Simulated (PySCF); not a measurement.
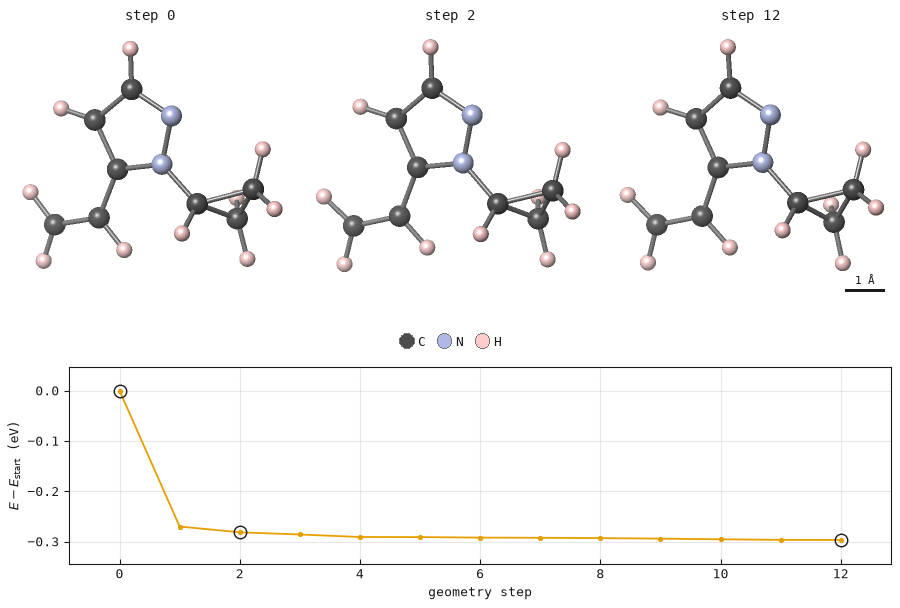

Frames of a relaxation of C8H10N2, marked on the history of the run. Style: ball-and-stick. Shown at a tilt.

The start comes from GFN2-xTB. Its atoms were then displaced at random by about 0.01 Å.

All numbers below come from PySCF 2.14.0, density-fitted response routines, PBE0-D3(BJ)/def2-SVP geometry optimisation, gas phase. 

What happens along the run?

The energy falls by 0.297 eV in 12 geometry steps. The atom that moves furthest after the best rigid fit is an H atom (0.28 Å). By element the largest moves are H 0.28 Å, C 0.13 Å, N 0.09 Å. Near-neighbour distances that change, for instance: C–H 1.023 → 1.087 Å, C–H 1.046 → 1.092 Å, C–N 1.332 → 1.369 Å, C–C 1.520 → 1.490 Å. Bond angles that change, for instance: C–C–H 130.1° → 127.1°, C–C–C 129.3° → 132.2°, C–C–C 101.9° → 104.7°. Cost: 4 min on 1 thread of Arm Neoverse V1, with other jobs on the host. From step 0 to 2: an H atom moves most (0.28 Å), energy −0.282 eV. From step 2 to 12: an H atom moves most (0.27 Å), energy −0.015 eV.

```csv
step,"E − E(0), eV"
0,0.0000
1,-0.2701
2,-0.2816
3,-0.2860
4,-0.2909
5,-0.2911
6,-0.2921
7,-0.2925
8,-0.2931
9,-0.2942
10,-0.2955
11,-0.2966
12,-0.2968
```
